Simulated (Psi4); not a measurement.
## C₂H₅: polarizability calculation

The run: polarizability calculation of C₂H₅, multiplicity 2. Method and program: HF/def2-SVP, UHF (Psi4 1.11).

The geometry comes from this level: GFN2-xTB.

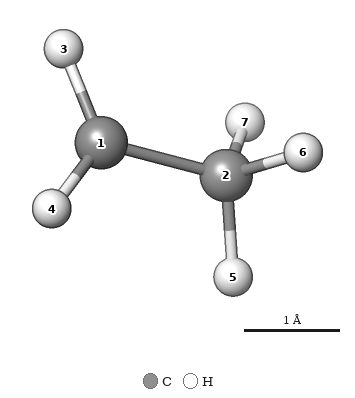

The structure as given in the input (ball-and-stick view, seen at a tilt; atoms are numbered from 1 in the order of the input). Bond lengths as drawn: C–C 1.47 Å and C–H 1.07 to 1.10 Å.

## Input (job.inp)
```
memory 1600 MB

molecule {
  0 2
  C     -0.23736850    -1.58931636     0.16731635
  C      0.17831456     1.13453487    -0.19607798
  H     -2.11541612    -2.34860832     0.20628250
  H      1.30956131    -2.81469037     0.62474346
  H      2.03179573     1.50357949    -1.01485852
  H      0.10969860     2.15687671     1.61144506
  H     -1.27662338     1.95764288    -1.39883197
  units bohr
  symmetry c1
}

set {
  basis     def2-SVP
  reference uhf
  puream    true
  scf_type  pk
  maxiter   150
}

energy_value, wavefunction = properties('hf', properties=['dipole_polarizabilities'], return_wfn=True)
print_variables()
```

Hardware: 1 thread of Intel Xeon (Granite Rapids), 64 GiB of memory available, shared host.

Launch command:
```bash
psi4 job.inp job.out -n 1
```

## What the program printed
```
Psi4 1.11 release

   => Loading Basis Set <=

    Name: DEF2-SVP
    Role: ORBITAL
    Keyword: BASIS

         ---------------------------------------------------------
                                   SCF
                              UHF Reference
                        1 Threads,   1525 MiB Core
         ---------------------------------------------------------

  ==> Geometry <==

    Molecular point group: c1
    Full point group: C1

    Geometry (in Bohr), charge = 0, multiplicity = 2:

       Center              X                  Y                   Z               Mass
    ------------   -----------------  -----------------  -----------------  -----------------
         C           -0.215013510544    -1.417168658079     0.178202828834    12.000000000000
         C            0.200669549456     1.306682571921    -0.185191501166    12.000000000000
         H           -2.093061130544    -2.176460618079     0.217168978834     1.007825032230
         H            1.331916299456    -2.642542668079     0.635629938834     1.007825032230
         H            2.054150719456     1.675727191921    -1.003972041166     1.007825032230
         H            0.132053589456     2.329024411921     1.622331538834     1.007825032230
         H           -1.254268390544     2.129790581921    -1.387945491166     1.007825032230

  Running in c1 symmetry.

  Rotational constants: A =      3.47315  B =      0.77757  C =      0.71929 [cm^-1]
  Rotational constants: A = 104122.33803  B =  23310.83112  C =  21563.77866 [MHz]
  Nuclear repulsion =   37.277396664285419

  Charge       = 0
  Multiplicity = 2
  Electrons    = 17
  Nalpha       = 9
  Nbeta        = 8

  ==> Algorithm <==

  SCF Algorithm Type is PK.
  DIIS enabled.
  MOM disabled.
  Fractional occupation disabled.
  Guess Type is SAD.
  Energy threshold   = 1.00e-06
  Density threshold  = 1.00e-06
  Integral threshold = 1.00e-12

  ==> Primary Basis <==

  Basis Set: DEF2-SVP
    Blend: DEF2-SVP
    Number of shells: 27
    Number of basis functions: 53
    Number of Cartesian functions: 55
    Spherical Harmonics?: true
    Max angular momentum: 2

  ==> Integral Setup <==

  Using in-core PK algorithm.
   Calculation information:
      Number of atoms:                   7
      Number of AO shells:              27
      Number of primitives:             49
      Number of atomic orbitals:        55
      Number of basis functions:        53

      Integral cutoff                 1.00e-12
      Number of threads:                 1

  Performing in-core PK
  Using 2049192 doubles for integral storage.
  We computed 71630 shell quartets total.
  Whereas there are 71631 unique shell quartets.

  ==> DiskJK: Disk-Based J/K Matrices <==

    J tasked:                  Yes
    K tasked:                  Yes
    wK tasked:                  No
    Memory [MiB]:             1144
    Schwarz Cutoff:          1E-12

  Minimum eigenvalue in the overlap matrix is 4.8820425263E-03.
  Reciprocal condition number of the overlap matrix is 8.8985218270E-04.
    Using symmetric orthogonalization.

  ==> Pre-Iterations <==

  SCF Guess: Superposition of Atomic Densities via on-the-fly atomic UHF (no occupation information).

   -------------------------
    Irrep   Nso     Nmo
   -------------------------
     A         53      53
   -------------------------
    Total      53      53
   -------------------------

  ==> Iterations <==

                        Total Energy        Delta E     RMS |[F,P]|

   @UHF iter SAD:   -77.89892274264221   -7.78989e+01   0.00000e+00
   @UHF iter   1:   -78.46791427055322   -5.68992e-01   5.80436e-03 DIIS/ADIIS
   @UHF iter   2:   -78.53100792331330   -6.30937e-02   2.31016e-03 DIIS/ADIIS
   @UHF iter   3:   -78.54062024236154   -9.61232e-03   6.59726e-04 DIIS/ADIIS
   @UHF iter   4:   -78.54237564707644   -1.75540e-03   1.80727e-04 DIIS/ADIIS
   @UHF iter   5:   -78.54252132826907   -1.45681e-04   7.96930e-05 DIIS
   @UHF iter   6:   -78.54254581822488   -2.44900e-05   3.62234e-05 DIIS
   @UHF iter   7:   -78.54255302162792   -7.20340e-06   1.11204e-05 DIIS
   @UHF iter   8:   -78.54255373319931   -7.11571e-07   3.60716e-06 DIIS
   @UHF iter   9:   -78.54255380280561   -6.96063e-08   1.10258e-06 DIIS
   @UHF iter  10:   -78.54255380903419   -6.22857e-09   4.61792e-07 DIIS
  Energy and wave function converged.

  ==> Post-Iterations <==

   @Spin Contamination Metric:   1.215098259E-02
   @S^2 Expected:                7.500000000E-01
   @S^2 Observed:                7.621509826E-01
   @S   Expected:                5.000000000E-01
   @S   Observed:                5.000000000E-01

    Orbital Energies [Eh]
    ---------------------

    Alpha Occupied:

       1A    -11.227681     2A    -11.220694     3A     -1.024847
       4A     -0.830064     5A     -0.624191     6A     -0.578493
       7A     -0.546293     8A     -0.505872     9A     -0.348728

    Alpha Virtual:

      10A      0.190536    11A      0.227122    12A      0.241430
      13A      0.269658    14A      0.300453    15A      0.421775
      16A      0.599657    17A      0.599942    18A      0.645146
      19A      0.668112    20A      0.703595    21A      0.839028
      22A      0.863589    23A      0.879096    24A      0.923750
      25A      0.926210    26A      0.956779    27A      0.959402
      28A      1.100631    29A      1.371682    30A      1.446244
      31A      1.572616    32A      1.801047    33A      1.812955
      34A      1.894249    35A      1.936763    36A      2.040996
      37A      2.048537    38A      2.076655    39A      2.107744
      40A      2.145079    41A      2.276779    42A      2.412377
      43A      2.494296    44A      2.574192    45A      2.590682
      46A      2.807693    47A      2.852461    48A      2.902591
      49A      3.136778    50A      3.223754    51A      3.272410
      52A      3.382517    53A      3.459133

    Beta Occupied:

       1A    -11.224224     2A    -11.202318     3A     -0.988030
       4A     -0.777839     5A     -0.612807     6A     -0.545105
       7A     -0.533731     8A     -0.499906

    Beta Virtual:

       9A      0.152897    10A      0.193580    11A      0.241854
      12A      0.244252    13A      0.274612    14A      0.304382
      15A      0.433891    16A      0.602302    17A      0.605558
      18A      0.668753    19A      0.704526    20A      0.843218
      21A      0.843614    22A      0.878859    23A      0.897188
      24A      0.924935    25A      0.930142    26A      0.966854
      27A      0.973206    28A      1.109719    29A      1.392020
      30A      1.496817    31A      1.572784    32A      1.817780
      33A      1.830099    34A      1.895039    35A      1.942364
      36A      2.044945    37A      2.062030    38A      2.104689
      39A      2.110196    40A      2.162760    41A      2.318046
      42A      2.428392    43A      2.520674    44A      2.594905
      45A      2.612597    46A      2.810418    47A      2.864506
      48A      2.912971    49A      3.144770    50A      3.230517
      51A      3.274292    52A      3.389540    53A      3.467787

    Final Occupation by Irrep:
              A
    DOCC [     8 ]
    SOCC [     1 ]
    NA   [     9 ]
    NB   [     8 ]

  @UHF Final Energy:   -78.54255380903419

   => Energetics <=

    Nuclear Repulsion Energy =             37.2773966642854191
    One-Electron Energy =                -178.3490819516335932
    Two-Electron Energy =                  62.5291314783139853
    Total Energy =                        -78.5425538090341888

  UHF NO Occupations:
  HONO-2 :    7  A 1.9990883
  HONO-1 :    8  A 1.9964425
  HONO-0 :    9  A 1.0000000
  LUNO+0 :   10  A 0.0035575
  LUNO+1 :   11  A 0.0009117
  LUNO+2 :   12  A 0.0008025
  LUNO+3 :   13  A 0.0007146

Computation Completed

Properties will be evaluated at   0.000000,   0.000000,   0.000000 [a0]

Properties computed using the HF density matrix

 Multipole Moments:

 ------------------------------------------------------------------------------------
     Multipole            Electronic (a.u.)      Nuclear  (a.u.)        Total (a.u.)
 ------------------------------------------------------------------------------------

 L = 1.  Multiply by 2.5417464519 to convert [e a0] to [Debye]
 Dipole X            :         -0.0800170            0.0847273            0.0047104
 Dipole Y            :         -0.5901453            0.6526224            0.0624771
 Dipole Z            :         -0.0091673            0.0412809            0.0321136
 Magnitude           :                                                    0.0704049

 ------------------------------------------------------------------------------------

         ---------------------------------------------------------
                       CPSCF Linear Response Solver
         ---------------------------------------------------------

   ==> Requested Responses <==

    Dipole polarizabilities

   ==> Coupled-Perturbed UHF Solver <==

    Maxiter             =         100
    Convergence         =   1.000E-06
    Number of equations =           6
   -----------------------------------------------------
     Iter   Residual RMS      Max RMS  Remain  Time [s]
   -----------------------------------------------------
    Guess      1.934e+00    1.998e+00       3         0
        1      4.863e-01    4.993e-01       3         1
        2      1.265e-01    1.551e-01       3         1
        3      2.583e-02    3.287e-02       3         1
        4      8.731e-03    1.310e-02       3         1
        5      3.060e-03    4.392e-03       3         1
        6      8.732e-04    1.330e-03       3         1
        7      3.248e-04    5.429e-04       3         1
        8      1.302e-04    2.042e-04       3         1
        9      4.278e-05    6.716e-05       3         1
       10      1.322e-05    2.024e-05       3         1
       11      3.990e-06    5.368e-06       3         1
       12      1.319e-06    1.684e-06       2         1
       13      5.910e-07    5.203e-07       0         1
   -----------------------------------------------------

    Solver has converged.

   ==> Response Properties <==

    => Dipole polarizabilities <=

              X          Y          Z
    ----- ---------- ---------- ----------
      X     21.20048    0.31788    0.38994
      Y      0.31788   22.85414   -0.70722
      Z      0.38994   -0.70722   17.21829

	total time  =          1 seconds =       0.02 minutes

  Variable Map:
  ----------------------------------------------------------------------------
  "CURRENT ENERGY"           =>     -78.542553809034
  "CURRENT REFERENCE ENERGY" =>     -78.542553809034
  "DD SOLVATION ENERGY"      =>       0.000000000000
  "DIPOLE POLARIZABILITY XX" =>      21.200479461221
  "DIPOLE POLARIZABILITY XY" =>       0.317879441976
  "DIPOLE POLARIZABILITY XZ" =>       0.389938853548
  "DIPOLE POLARIZABILITY YX" =>       0.317879031005
  "DIPOLE POLARIZABILITY YY" =>      22.854143394534
  "DIPOLE POLARIZABILITY YZ" =>      -0.707219018712
  "DIPOLE POLARIZABILITY ZX" =>       0.389943674933
  "DIPOLE POLARIZABILITY ZY" =>      -0.707219083864
  "DIPOLE POLARIZABILITY ZZ" =>      17.218291588069
  "HF KINETIC ENERGY"        =>      78.175515825261
  "HF POTENTIAL ENERGY"      =>    -156.718069634295
  "HF TOTAL ENERGY"          =>     -78.542553809034
  "HF VIRIAL RATIO"          =>       2.004695050361
  "NUCLEAR REPULSION ENERGY" =>      37.277396664285
  "ONE-ELECTRON ENERGY"      =>    -178.349081951634
  "PCM POLARIZATION ENERGY"  =>       0.000000000000
  "PE ENERGY"                =>       0.000000000000
  "SCF ITERATION ENERGY"     =>     -78.542553809034
  "SCF ITERATIONS"           =>      10.000000000000
  "SCF TOTAL ENERGY"         =>     -78.542553809034
  "TWO-ELECTRON ENERGY"      =>      62.529131478314

  Array Variable Map:
  ----------------------------------------------------------------------------
  "HF DIPOLE"                =>       0.004710367606 ... 0.032113626126 1 by 3
  "SCF DIPOLE"               =>       0.004710367606 ... 0.032113626126 1 by 3
  "SCF TOTAL ENERGIES"       =>     -77.898922742642 ... -78.542553809034 1 by 11

    Psi4 run time: 0:00:01.24
```

## Results in brief

| quantity | value |
| --- | --- |
| outcome | converged |
| total energy | −78.542554 hartree |
| basis functions | 53 |
| ⟨S²⟩ | 0.762 |
| dipole moment | 0.18 D |
| wall time | 2.1 s |
| peak memory | 0.2 GiB |
